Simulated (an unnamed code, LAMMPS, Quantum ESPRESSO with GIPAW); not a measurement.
# NMR parameters of a model of borosilicate glass, Si6B8CaO25, part 3 of 4

LAMMPS, the unnamed code and Quantum ESPRESSO with GIPAW; PBE.

So far. Step 3 (Field gradients): The largest coupling is 7.6 MHz, on O19 (bridging B-O-B).

**5. Shieldings**

Level of this step: DFT, PBE, plane-wave PAW (pslibrary 1.0.0 recipes), scalar-relativistic, GIPAW shieldings (Quantum ESPRESSO with GIPAW).

Linear response to a magnetic field of long wavelength gives the induced current, and from it the shielding tensor of every atom at once.

File nmr.in:

```
&inputgipaw
  job = 'nmr'
  prefix = 'x'
  tmp_dir = './tmp/'
  restart_mode = 'from_scratch'
  verbosity = 'low'
  q_gipaw = 0.01
  spline_ps = .true.
  conv_threshold = 1.0d-12
  use_nmr_macroscopic_shape = .false.
  pawproj(1) = .true.
  pawproj(2) = .true.
  pawproj(3) = .true.
  pawproj(4) = .true.
/
```

Command:

```
$ mpirun -np 4 gipaw.x -in nmr.in > nmr.out
```

Output:

```text
[banner, memory and clock lines left out]
[a note of our patched build left out]

     Parallelizing q-star over 1 images

     IMPORTANT: XC functional enforced from input :
     Exchange-correlation= PBE
                           (   1   4   3   4   0   0   0)
     Any further DFT definition will be discarded
     Please, verify this is what you really want

     Check: negative core charge=   -0.000004

     negative rho (up, down):  3.217E-04 0.000E+00
[...]
projs nearly linearly dependent: l=0  n1,n2= 1, 2  s=  0.99170024
[...]
alpha_pv=     76.8969 eV

     spline_ps is .false., expect some extrapolation errors

     q-space interpolation up to    60.00 Rydberg

     GIPAW job: nmr
     NMR macroscopic correction: no
[...]
Computing the magnetic susceptibility     isolve=0    ethr=  0.1000E-11
     Starting from scratch
     k-point #    1 of     1      pool #  1

     End of magnetic susceptibility calculation

     f-sum rule (1st term):
          -196.1753          0.0765          0.0461
             0.0792       -196.1957          0.0679
             0.0444          0.0681       -196.1631

     f-sum rule (2nd term):
            -4.4494          0.0012          0.0279
             0.0009         -4.4774          0.0010
             0.0281          0.0008         -4.4642

     f-sum rule (should be  -200.6402):
          -200.6247          0.0778          0.0740
             0.0802       -200.6731          0.0689
             0.0724          0.0689       -200.6274

[... susceptibilities left out ...]
     Contributions to the NMR chemical shifts: -------------------------------

     Macroscopic shape contribution in ppm:                    0.00
             0.0000          0.0000          0.0000
             0.0000          0.0000          0.0000
             0.0000          0.0000          0.0000

     Core contribution in ppm:

     Atom  1  Si  pos: (  0.323608  0.144262  0.106179)  core sigma:         837.79
     Atom  2  Si  pos: (  0.768057  0.720739  0.578108)  core sigma:         837.79
     Atom  3  Si  pos: (  0.701850  0.924719  0.082821)  core sigma:         837.79
     Atom  4  Si  pos: (  0.087728  0.335337  0.882280)  core sigma:         837.79
     Atom  5  Si  pos: (  0.596456  0.549645  0.075256)  core sigma:         837.79
     Atom  6  Si  pos: (  0.428973  0.859895  0.666498)  core sigma:         837.79
     Atom  7  B   pos: (  0.879809  0.074754  0.367677)  core sigma:         165.26
     Atom  8  B   pos: (  0.131348  0.119762  0.581804)  core sigma:         165.26
     Atom  9  B   pos: (  0.534522  0.274769  0.672824)  core sigma:         165.26
     Atom 10  B   pos: (  0.475525  0.344107  0.346402)  core sigma:         165.26
     Atom 11  B   pos: (  0.304302  0.609746  0.904265)  core sigma:         165.26
     Atom 12  B   pos: (  0.135432  0.770881  0.118736)  core sigma:         165.26
     Atom 13  B   pos: (  0.866292  0.820203  0.919448)  core sigma:         165.26
     Atom 14  B   pos: (  0.725899  0.409931  0.898502)  core sigma:         165.26
     Atom 15  Ca  pos: ( -0.049722  0.443585  0.328212)  core sigma:        1265.05
     Atom 16  O   pos: (  0.017376  0.165908  0.452217)  core sigma:         271.07
     Atom 17  O   pos: (  0.515447  0.112526  0.038446)  core sigma:         271.07
     Atom 18  O   pos: (  0.076413  0.656795  0.223642)  core sigma:         271.07
     Atom 19  O   pos: (  0.506104  0.338962  0.515176)  core sigma:         271.07
     Atom 20  O   pos: (  0.561090  0.751011  0.554847)  core sigma:         271.07
[...]
Atom 40  O   pos: (  0.884073  0.369425  0.846790)  core sigma:         271.07

     Bare contribution in ppm:

     Atom  1  Si  pos: (  0.323608  0.144262  0.106179)  bare sigma:         -26.44
[...]
Atom  2  Si  pos: (  0.768057  0.720739  0.578108)  bare sigma:         -25.82
[...]
Atom 16  O   pos: (  0.017376  0.165908  0.452217)  Total sigma:         146.52
[...]
O      16    anisotropy:     67.37    eta:    0.9023
[...]
Atom 17  O   pos: (  0.515447  0.112526  0.038446)  Total sigma:         206.64
[...]
O      17    anisotropy:     69.25    eta:    0.2954
[...]
Atom 18  O   pos: (  0.076413  0.656795  0.223642)  Total sigma:          69.89
[...]
O      18    anisotropy:   -202.51    eta:    0.5017
[...]
Atom 19  O   pos: (  0.506104  0.338962  0.515176)  Total sigma:         159.23
[...]
O      19    anisotropy:   -133.13    eta:    0.8150
[...]
Atom 20  O   pos: (  0.561090  0.751011  0.554847)  Total sigma:         203.69
[...]
O      20    anisotropy:     62.80    eta:    0.1991
[...]
Atom 21  O   pos: (  0.758482  0.468716 -0.029256)  Total sigma:         175.60
[...]
O      21    anisotropy:    -94.90    eta:    0.1519
[...]
Atom 22  O   pos: (  0.338136  0.262835  0.277975)  Total sigma:         171.19
[...]
O      22    anisotropy:    -90.43    eta:    0.7337
[...]
Atom 23  O   pos: (  0.809505  0.736749  0.780672)  Total sigma:         177.62
[...]
O      23    anisotropy:   -112.81    eta:    0.6006
[...]
Atom 24  O   pos: (  0.181847  0.512118  0.830852)  Total sigma:         177.82
[...]
O      24    anisotropy:   -108.36    eta:    0.4486
[...]
Atom 25  O   pos: (  0.504277  0.111701  0.718209)  Total sigma:         167.77
[...]
O      25    anisotropy:   -102.24    eta:    0.2580
[...]
Atom 26  O   pos: (  0.655588  0.733786  0.143671)  Total sigma:         204.99
[...]
O      26    anisotropy:     71.50    eta:    0.1679
[...]
Atom 27  O   pos: (  0.132134  0.206448  0.729153)  Total sigma:         174.96
[...]
O      27    anisotropy:   -116.35    eta:    0.2463
[...]
Atom 28  O   pos: (  0.157633  0.256975  1.057885)  Total sigma:         219.87
[...]
O      28    anisotropy:     83.64    eta:    0.2149
[...]
Atom 29  O   pos: (  0.755315  0.927674  1.002698)  Total sigma:         178.21
[...]
O      29    anisotropy:    -94.19    eta:    0.8502
[...]
Atom 30  O   pos: (  0.859571  0.891943  0.501197)  Total sigma:         167.41
[...]
O      30    anisotropy:   -116.62    eta:    0.3207
[...]
Atom 31  O   pos: (  0.254128  0.892704  0.166630)  Total sigma:         189.95
[...]
O      31    anisotropy:    -72.31    eta:    0.1603
[...]
Atom 32  O   pos: (  0.589030  0.384653  0.797085)  Total sigma:         153.51
[...]
O      32    anisotropy:    -67.81    eta:    0.5088
[...]
Atom 33  O   pos: (  0.371996  0.750101  0.830796)  Total sigma:         184.55
[...]
O      33    anisotropy:   -114.35    eta:    0.3463
[...]
Atom 34  O   pos: (  0.585258  0.433849  0.244847)  Total sigma:         174.41
[...]
O      34    anisotropy:    -93.52    eta:    0.2644
[...]
Atom 35  O   pos: (  0.838759  0.555189  0.495702)  Total sigma:         122.50
[...]
O      35    anisotropy:    209.77    eta:    0.1438
[...]
Atom 36  O   pos: (  0.364858  0.560997  1.061046)  Total sigma:         182.21
[...]
O      36    anisotropy:    -94.11    eta:    0.5391
[...]
Atom 37  O   pos: (  0.790746  0.101612  0.221596)  Total sigma:         189.48
[...]
O      37    anisotropy:   -103.69    eta:    0.1254
[...]
Atom 38  O   pos: (  0.028325  0.784041  1.035497)  Total sigma:         132.98
[...]
O      38    anisotropy:    -96.71    eta:    0.6733
[...]
Atom 39  O   pos: (  0.241758 -0.008202  0.551130)  Total sigma:         160.97
[...]
O      39    anisotropy:   -102.91    eta:    0.5027
[...]
Atom 40  O   pos: (  0.884073  0.369425  0.846790)  Total sigma:         185.62
[...]
O      40    anisotropy:   -107.02    eta:    0.2253
[...]
```

This build of gipaw.x prints that it isn't audited and that its numbers are no references by themselves.

The f-sum rule, a check on cutoff and mesh, is missed by at most 0.033 electrons on its diagonal, or 8.2e-4 an atom. Its off-diagonal terms don't vanish on a single k-point.

**6. NMR parameters atom by atom**

To read the numbers as a spectroscopist would, each atom is sorted by its first and second neighbours.

To turn shieldings into shifts, lines fitted to measured solids are used. 29Si: δ = (307.6 − σ) / 1.246, zero at TMS, fitted to 11 measured sites in Al2Si2O5(OH)4, Al2SiO5, BaSiO3, Li2Si2O5, LiAlSi2O6, Mg3Si4O10(OH)2, Na2Si2O5, SiO2 and SrLi2SiO4 and others, with a scatter of 1.4 ppm (standard error over the points kept); 11B: δ = (94.1 − σ) / 0.982, zero at BF3·OEt2, fitted to 4 measured sites in BN, Ca(BH4)2, CaB2Si2O8 and Na2Al2B2O7, with a scatter of 0.19 ppm (standard error over the points kept). Those crystals were relaxed in atoms and cell by the unnamed code on the PAW set used for this model (soft_1). The σ that goes into the lines is σ_iso plus the shape term of a spherical sample, 7.4 ppm here. No line is used for 43Ca: fewer than four measured compounds were at hand. The silicon line rests on four-coordinate oxides alone. NaBH4 (an ordered model of a disordered phase, 8 ppm off the line) was left out of the boron fit. Of the shifts, some of 29Si (fitted from -108.5 to -68 ppm) lie beyond the fitted range, where the error can exceed the scatter.

The shieldings hold no macroscopic shape term. Neighbours count within bond cut-offs, each next neighbour once, also across a shared edge; Qn counts bridges to any network cation, and angles are those at anions between two network cations; modifiers count anions within a fixed reach (Li 2.6, Na and Ca 3.0, Sr 3.2, Ba 3.4, K 3.45 Å to O), and bonds to H stay out of an anion's mean; (×n) marks like atoms. Qn is a tetrahedron with n bridging anions; a number in brackets is a coordination number. C_Q is for 11B, 17O and 43Ca.

| atom | surroundings | further | mean bond (Å) | bridge angle (°) | σ_iso (ppm) | span (ppm) | δ_iso (ppm) | C_Q (MHz) | η_Q |
| --- | --- | --- | --- | --- | --- | --- | --- | --- | --- |
| Si1 | Q4 | next 2 B, 2 Si | 1.630 | 145 | 433.8 | 41.1 | -107.3 | - | - |
| Si2 | Q3 | next 2 B, 1 Si | 1.636 | 146 | 433.9 | 142.5 | -107.3 | - | - |
| Si3 | Q4 | next 2 B, 2 Si | 1.627 | 142 | 433.7 | 31.5 | -107.2 | - | - |
| Si4 | Q4 | next 3 B, 1 Si | 1.627 | 157 | 448.6 | 17.2 | -119.1 | - | - |
| Si5 | Q4 | next 3 B, 1 Si | 1.632 | 140 | 427.0 | 31.5 | -101.8 | - | - |
| Si6 | Q4 | next 3 B, 1 Si | 1.636 | 139 | 427.4 | 43.9 | -102.1 | - | - |
| B7 | B[3] | next 1 B, 2 Si | 1.370 | 137 | 76.1 | 13.7 | 10.8 | 2.25 | 0.13 |
| B8 | B[3] | next 1 B, 2 Si | 1.379 | 136 | 74.0 | 15.8 | 12.9 | 2.53 | 0.20 |
| B9 | B[3] | next 2 B, 1 Si | 1.373 | 148 | 78.4 | 12.3 | 8.4 | 2.31 | 0.15 |
| B10 | B[3] | next 1 B, 2 Si | 1.374 | 144 | 77.2 | 13.2 | 9.6 | 2.41 | 0.06 |
| B11 | B[3] | next 3 Si | 1.376 | 142 | 76.9 | 15.9 | 9.9 | 2.34 | 0.17 |
| B12 | B[3] | next 1 B, 1 Si | 1.382 | 135 | 75.6 | 60.8 | 11.3 | 2.30 | 0.68 |
| B13 | B[3] | next 1 B, 2 Si | 1.372 | 140 | 76.0 | 21.6 | 10.8 | 2.44 | 0.27 |
| B14 | B[3] | next 1 B, 2 Si | 1.376 | 147 | 78.7 | 8.9 | 8.1 | 2.22 | 0.09 |
| Ca15 | Ca[5] | - | 2.488 | - | 1108 | 184 | - | -6.16 | 0.84 |
| O16 | bridging B-O-B | near 1 Ca | 1.409 | 116 | 146.5 | - | - | -5.57 | 0.81 |
| O17 | bridging Si-O-Si | - | 1.629 | 142 | 206.6 | - | - | -6.10 | 0.26 |
| O18 | non-bridging B-O | near 1 Ca | 1.316 | - | 69.9 | - | - | 4.56 | 0.28 |
| O19 | bridging B-O-B | - | 1.365 | 160 | 159.2 | - | - | -7.63 | 0.80 |
| O20 | bridging Si-O-Si | - | 1.646 | 131 | 203.7 | - | - | -5.88 | 0.34 |
| O21 | bridging B-O-Si | near 1 Ca | 1.531 | 135 | 175.6 | - | - | -6.06 | 0.30 |
| O22 | bridging B-O-Si | - | 1.519 | 130 | 171.2 | - | - | -6.09 | 0.74 |
| O23 | bridging B-O-Si | - | 1.504 | 153 | 177.6 | - | - | -6.85 | 0.71 |
| O24 | bridging B-O-Si | - | 1.507 | 134 | 177.8 | - | - | -6.37 | 0.19 |
| O25 | bridging B-O-Si | - | 1.504 | 143 | 167.8 | - | - | -6.68 | 0.40 |
| O26 | bridging Si-O-Si | - | 1.630 | 143 | 205.0 | - | - | -6.08 | 0.22 |
| O27 | bridging B-O-Si | - | 1.492 | 164 | 175.0 | - | - | -7.02 | 0.50 |
| O28 | bridging Si-O-Si | - | 1.622 | 163 | 219.9 | - | - | -6.72 | 0.15 |
| O29 | bridging B-O-Si | - | 1.500 | 139 | 178.2 | - | - | -6.47 | 0.70 |
| O30 | bridging B-O-Si | - | 1.497 | 153 | 167.4 | - | - | -6.23 | 0.46 |
| O31 | bridging B-O-Si | - | 1.503 | 145 | 190.0 | - | - | -6.55 | 0.35 |
| O32 | bridging B-O-B | - | 1.376 | 139 | 153.5 | - | - | -6.96 | 0.38 |
| O33 | bridging B-O-Si | - | 1.499 | 152 | 184.6 | - | - | -6.99 | 0.36 |
| O34 | bridging B-O-Si | near 1 Ca | 1.508 | 144 | 174.4 | - | - | -6.59 | 0.55 |
| O35 | non-bridging Si-O | near 1 Ca | 1.571 | - | 122.5 | - | - | -3.48 | 0.17 |
| O36 | bridging B-O-Si | - | 1.499 | 139 | 182.2 | - | - | -6.47 | 0.45 |
| O37 | bridging B-O-Si | - | 1.510 | 142 | 189.5 | - | - | -6.28 | 0.44 |
| O38 | bridging B-O-B | - | 1.394 | 126 | 133.0 | - | - | -6.05 | 0.44 |
| O39 | bridging B-O-Si | - | 1.505 | 129 | 161.0 | - | - | -5.99 | 0.34 |
| O40 | bridging B-O-Si | - | 1.487 | 165 | 185.6 | - | - | -7.44 | 0.42 |

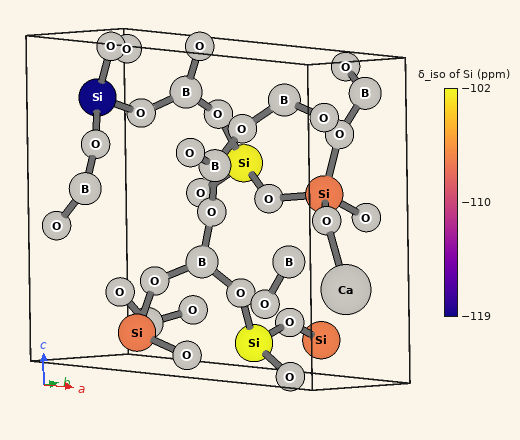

The Si atoms coloured by δ_iso. Bonds to atoms that aren't drawn are left out.

Gathered by surroundings (P_Q = |C_Q| (1 + η²/3)^½):

| nucleus | surroundings | atoms | scale | mean (ppm) | range (ppm) | mean P_Q (MHz) |
| --- | --- | --- | --- | --- | --- | --- |
| 29Si | Q3 | 1 | δ_iso | -107.3 | - | - |
| 29Si | Q4 | 5 | δ_iso | -107.5 | -119.1 to -101.8 | - |
| 11B | B[3] | 8 | δ_iso | 10.2 | 8.1 to 12.9 | 2.38 |
| 17O | non-bridging B-O | 1 | σ_iso | 69.9 | - | 4.62 |
| 17O | non-bridging Si-O | 1 | σ_iso | 122.5 | - | 3.49 |
| 17O | bridging B-O-B | 4 | σ_iso | 148.1 | 133.0 to 159.2 | 6.98 |
| 17O | bridging B-O-Si | 15 | σ_iso | 177.2 | 161.0 to 190.0 | 6.79 |
| 17O | bridging Si-O-Si | 4 | σ_iso | 208.8 | 203.7 to 219.9 | 6.26 |
| 43Ca | Ca[5] | 1 | σ_iso | 1108 | - | 6.84 |

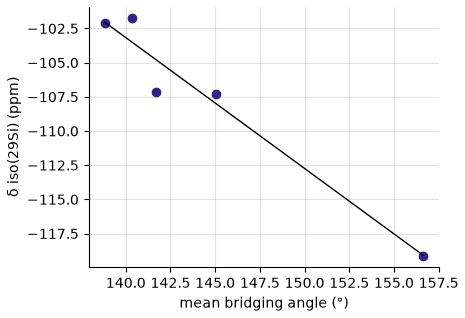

δ_iso of the Q4 sites against their mean bridging angle, with a straight-line fit.

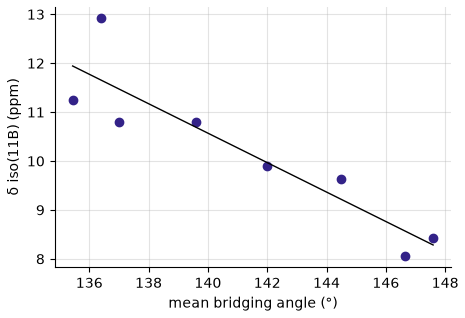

δ_iso of the B[3] sites against their mean bridging angle, with a straight-line fit.

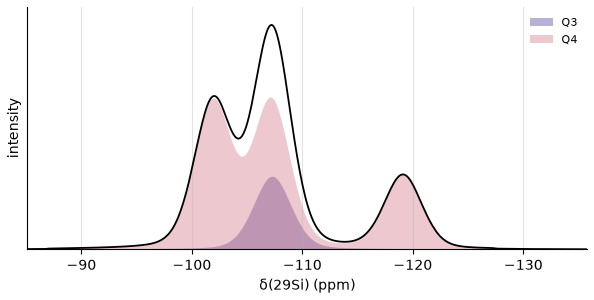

Simulated spectrum: 29Si MAS at 20 kHz, 7.05 T (59.7 MHz), lines broadened by 4 ppm; rigid lattice, with dipolar and J couplings left out. Well-separated maxima, weaker and overlapping ones left out (ppm: height): -102.0: 0.68, -107.2: 1.00, -119.1: 0.33.

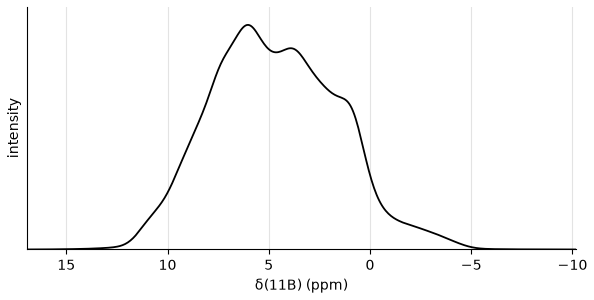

Simulated spectrum: 11B fast MAS, 11.7 T (159.9 MHz), central transition to second order, lines broadened by 1.2 ppm; rigid lattice, with dipolar and J couplings and satellite transitions left out. Well-separated maxima, weaker and overlapping ones left out (ppm: height): 6.0: 1.00.

(Continued in part 4 of 4.)

[Banner, clock, file and message-heading lines were taken out of the pw.x and gipaw.x logs.]

[Logs are printed without paths, hosts, clocks, repeated set-up lines and the standing remarks that a program may print on its own settings, such as how far it seeks lower states.]

[Hosts, paths, dates, database ids (printed as entryN), source tags and the programs' standing remarks are cut or masked in the printed files.]

[Where a shifted k mesh is named, it is that of the shielding runs; field gradients and relaxations by the unnamed code can have run on the unshifted mesh.]

[This study's Quantum ESPRESSO runs used a patched development version (8.0dev).]
